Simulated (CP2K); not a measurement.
**A workflow on CHClFNSi (SMILES N#C[SiH](F)Cl)**

Wanted: a geometry optimisation (GFN2-xTB), then molecular dynamics (GFN2-xTB) of CHClFNSi. 

Program for the calculation: CP2K 2026.2.

### Step 1. The system as given

CHClFNSi: 6 atoms, total charge 0, spin state singlet. SMILES: `N#C[SiH](F)Cl`. The coordinates come from a PBE0-D4/def2-TZVP relaxation. The run starts from this shape.

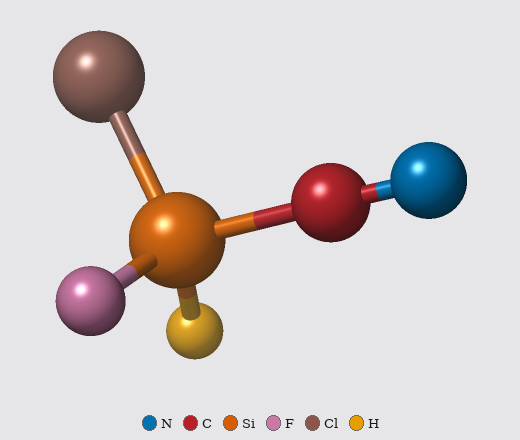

Viewed from a chosen angle; nitrogen blue, carbon red, silicon orange, fluorine pink, chlorine brown, hydrogen amber.

### Step 2. A structure relaxation at GFN2-xTB (run 1)

molecule.inp reads:

```
&GLOBAL
    PROJECT_NAME molecule
    RUN_TYPE GEO_OPT
    PRINT_LEVEL LOW
&END GLOBAL

&FORCE_EVAL
    METHOD QS
    &DFT
        # Quickstep
        &QS
            METHOD XTB
            EPS_DEFAULT 1.0E-10
            &XTB
                GFN_TYPE TBLITE
                &TBLITE
                    METHOD GFN2
                &END TBLITE
                CHECK_ATOMIC_CHARGES F
            &END XTB
        &END QS
        &POISSON
            PERIODIC NONE
            POISSON_SOLVER ANALYTIC
        &END POISSON
        # self-consistent field
        &SCF
            SCF_GUESS ATOMIC
            EPS_SCF 1.0E-06
            MAX_SCF 150
            ADDED_MOS 8
            &DIAGONALIZATION
                ALGORITHM STANDARD
            &END DIAGONALIZATION
            &MIXING
                METHOD DIRECT_P_MIXING
                ALPHA 0.4
            &END MIXING
            &SMEAR ON
                METHOD FERMI_DIRAC
                ELECTRONIC_TEMPERATURE [K] 300
            &END SMEAR
        &END SCF
        # extra output
        &PRINT
            &MOMENTS
                PERIODIC F
                REFERENCE COM
                MAX_MOMENT 1
            &END MOMENTS
            &MULLIKEN OFF
            &END MULLIKEN
            &HIRSHFELD OFF
            &END HIRSHFELD
        &END PRINT
    &END DFT
    &SUBSYS
        &CELL
            ABC 19.5 18.9 19.2
            PERIODIC NONE
        &END CELL
        &COORD
            UNIT bohr
            N     -3.7375003     0.5833585     2.6458055
            C     -1.9715513     0.3613156     1.3951848
            Si     0.7783782    -0.0026456    -0.6995766
            F      2.8207942     1.9842124     0.1842483
            Cl     2.1357685    -3.5381342    -0.2823251
            H      0.0536682     0.4909508    -3.3304533
        &END COORD
        &TOPOLOGY
            &CENTER_COORDINATES
            &END CENTER_COORDINATES
        &END TOPOLOGY
    &END SUBSYS
&END FORCE_EVAL

# ionic moves
&MOTION
    &GEO_OPT
        OPTIMIZER BFGS
        MAX_ITER 100
        MAX_FORCE 4.5E-04
        RMS_FORCE 3.0E-04
    &END GEO_OPT
    &PRINT
        &TRAJECTORY
            &EACH
                GEO_OPT 1
            &END EACH
        &END TRAJECTORY
        &FORCES ON
            &EACH
                GEO_OPT 1
            &END EACH
        &END FORCES
        &RESTART OFF
        &END RESTART
        &RESTART_HISTORY OFF
        &END RESTART_HISTORY
    &END PRINT
&END MOTION
```

Command:

```
$ OMP_NUM_THREADS=1 cp2k.psmp -i molecule.inp -o molecule.out
```

The program printed:

```text
CP2K| version string:                                       CP2K version 2026.2
[...]
 GLOBAL| Method name                                                        CP2K
[...]
 GLOBAL| Run type                                                        GEO_OPT
[...]
                             - Atoms:                                          6
[...]
                             - Spherical basis functions:                     31
[...]
 Number of electrons:                                                         28
[...]
  *** SCF run converged in    23 steps ***
[...]
 ENERGY| Total FORCE_EVAL ( QS ) energy [hartree]            -16.634061252408529
[...]
 OPT| Step number                                                              0
[...]
 OPT| Total energy [hartree]                                      -16.6340612524
[...]
 OPT| Step number                                                              4
[...]
 OPT| Total energy [hartree]                                      -16.6355802989
[...]
 OPT| Step number                                                              5
[...]
 OPT| Total energy [hartree]                                      -16.6355825857
[...]
 ***                    GEOMETRY OPTIMIZATION COMPLETED                      ***
[...]
  *** SCF run converged in     1 steps ***
[...]
  Fermi energy:                                                -0.31033653469012
[...]
 TB_DIPOLE| Moment [Debye]         -0.11001666      -0.08991238      -1.93951091
 TB_DIPOLE| Derivative [a.u.]       0.00000000       0.00000000       0.00000000
 ENERGY| Total FORCE_EVAL ( QS ) energy [hartree]            -16.635582585664668
[...]
```

Run time: 0.5 s. Hardware: 1 thread of Arm Neoverse V1, shared host.

Step by step:

```tsv
step	energy from the first frame kept (eV)	largest force (eV/Å)
1	0.0000	0.7300
2	-0.0098	0.2142
3	-0.0114	0.1165
4	-0.0121	0.0334
5	-0.0121	0.0256
6	-0.0121	0.0256
```

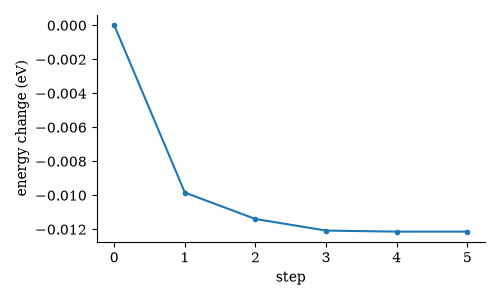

Energy along the run.

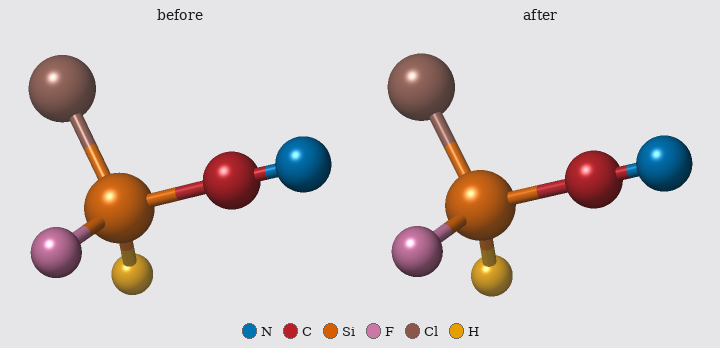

Before and after, at one scale.

After the run. Bond lengths: N1–C2 1.144 Å, C2–Si3 1.868 Å, Si3–F4 1.605 Å, Si3–Cl5 1.991 Å, Si3–H6 1.446 Å. Angles: N1–C2–Si3 178.4°, C2–Si3–F4 105.3°, C2–Si3–Cl5 109.5°, F4–Si3–Cl5 108.7°, C2–Si3–H6 110.6°, F4–Si3–H6 106.0°, Cl5–Si3–H6 116.1°.

### Step 3. A short trajectory at GFN2-xTB (NVE dynamics) (run 2)

job.inp reads:

```
&GLOBAL
  PROJECT_NAME job
  RUN_TYPE MD
  PRINT_LEVEL LOW
  SEED 6156
&END GLOBAL

&FORCE_EVAL
  METHOD QUICKSTEP
  &DFT
    # Quickstep
    &QS
      METHOD XTB
      EPS_DEFAULT 1.0E-10
      &XTB
        GFN_TYPE TBLITE
        &TBLITE
          METHOD GFN2
        &END TBLITE
        CHECK_ATOMIC_CHARGES F
      &END XTB
    &END QS
    &POISSON
      PERIODIC NONE
      POISSON_SOLVER ANALYTIC
    &END POISSON
    # SCF settings
    &SCF
      SCF_GUESS ATOMIC
      EPS_SCF 1.0E-06
      MAX_SCF 150
      ADDED_MOS 8
      &DIAGONALIZATION
        ALGORITHM STANDARD
      &END DIAGONALIZATION
      &MIXING
        METHOD DIRECT_P_MIXING
        ALPHA 0.4
      &END MIXING
      &SMEAR ON
        METHOD FERMI_DIRAC
        ELECTRONIC_TEMPERATURE [K] 300
      &END SMEAR
    &END SCF
    &PRINT
      &MOMENTS
        PERIODIC F
        REFERENCE COM
        MAX_MOMENT 1
      &END MOMENTS
      &MULLIKEN OFF
      &END MULLIKEN
      &HIRSHFELD OFF
      &END HIRSHFELD
    &END PRINT
  &END DFT
  &SUBSYS
    # vacuum box
    &CELL
      ABC 19.5 18.9 19.2
      PERIODIC NONE
    &END CELL
    &COORD
      UNIT bohr
      N     15.1433713    19.2398724    21.1600477
      C     16.8702276    18.9945803    19.8831767
      Si    19.6348762    18.5456342    17.7352365
      F     21.6866161    20.5929238    18.6306077
      Cl    21.0683808    15.1036512    18.2376467
      H     18.9751841    19.2116380    15.1683403
    &END COORD
    &TOPOLOGY
      &CENTER_COORDINATES
      &END CENTER_COORDINATES
    &END TOPOLOGY
  &END SUBSYS
&END FORCE_EVAL

# ionic moves
&MOTION
  &MD
    ENSEMBLE NVE
    STEPS 80
    TIMESTEP 0.25
    TEMPERATURE 300
  &END MD
  &PRINT
    &TRAJECTORY
      &EACH
        MD 1
      &END EACH
    &END TRAJECTORY
    &FORCES ON
      &EACH
        MD 1
      &END EACH
    &END FORCES
    &RESTART OFF
    &END RESTART
    &RESTART_HISTORY OFF
    &END RESTART_HISTORY
  &END PRINT
&END MOTION
```

Command:

```
$ OMP_NUM_THREADS=1 cp2k.psmp job.inp > job.out
```

The program printed:

```text
CP2K| version string:                                       CP2K version 2026.2
[...]
 GLOBAL| Method name                                                        CP2K
[...]
 GLOBAL| Run type                                                             MD
[...]
                             - Atoms:                                          6
[...]
                             - Spherical basis functions:                     31
[...]
 Number of electrons:                                                         28
[...]
  *** SCF run converged in    23 steps ***
[...]
 ENERGY| Total FORCE_EVAL ( QS ) energy [hartree]            -16.635582585781343
[...]
 MD| Step number                                                               1
[...]
  *** SCF run converged in    13 steps ***
[...]
  Fermi energy:                                                -0.30978999170745
[...]
 TB_DIPOLE| Moment [Debye]          0.01122812      -0.35199568      -1.93009759
 TB_DIPOLE| Derivative [a.u.]      -0.00005262       0.00003791       0.00006972
 ENERGY| Total FORCE_EVAL ( QS ) energy [hartree]            -16.634550776776571
[...]
 MD| Temperature [K]                             245.722015           227.867877
[...]
```

Run time: 2.7 s. Hardware: 1 thread of Arm Neoverse V1, shared host.

Steps, from the record of the run:

```tsv
step	potential energy change (eV)	largest force (eV/Å)	temperature (K)
0	0.0000	0.0256	300
4	0.0032	0.6494	294
8	0.0108	1.1559	279
12	0.0185	1.4544	264
16	0.0231	1.5068	255
20	0.0244	1.3109	253
24	0.0252	0.8994	251
28	0.0290	1.0279	244
32	0.0371	1.1691	228
36	0.0475	1.2948	208
40	0.0561	1.6643	192
44	0.0596	1.7299	185
48	0.0574	1.4778	189
52	0.0526	1.3804	198
56	0.0490	1.3188	205
60	0.0488	1.2493	206
64	0.0506	1.2242	202
68	0.0509	1.5157	202
72	0.0465	1.5684	210
76	0.0378	1.3712	227
80	0.0281	0.9480	246
```

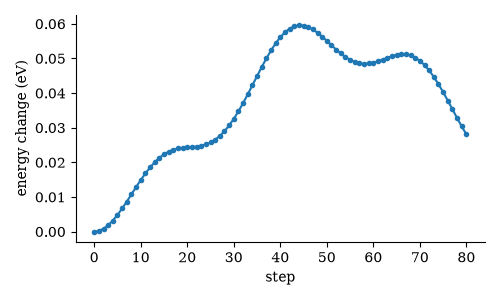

Energy along the run.

### Step 4. Summary of results

| quantity | value |
| --- | --- |
| run 1, GFN2-xTB: total energy at the end | -16.63558 Eh |
| run 1, GFN2-xTB: dipole moment (from atomic charges alone) | 1.94 D |
| run 2, GFN2-xTB: potential energy of the last frame | -16.63455 Eh |

The optimisation (run 1, GFN2-xTB) took 5 steps and changed the energy by -0.041 eV. The run spans only 20 fs, so it is not equilibrated: the temperature averages 204 K over its second half, against 300 K at the start, as kinetic energy flows into the vibrations of a start near a minimum.
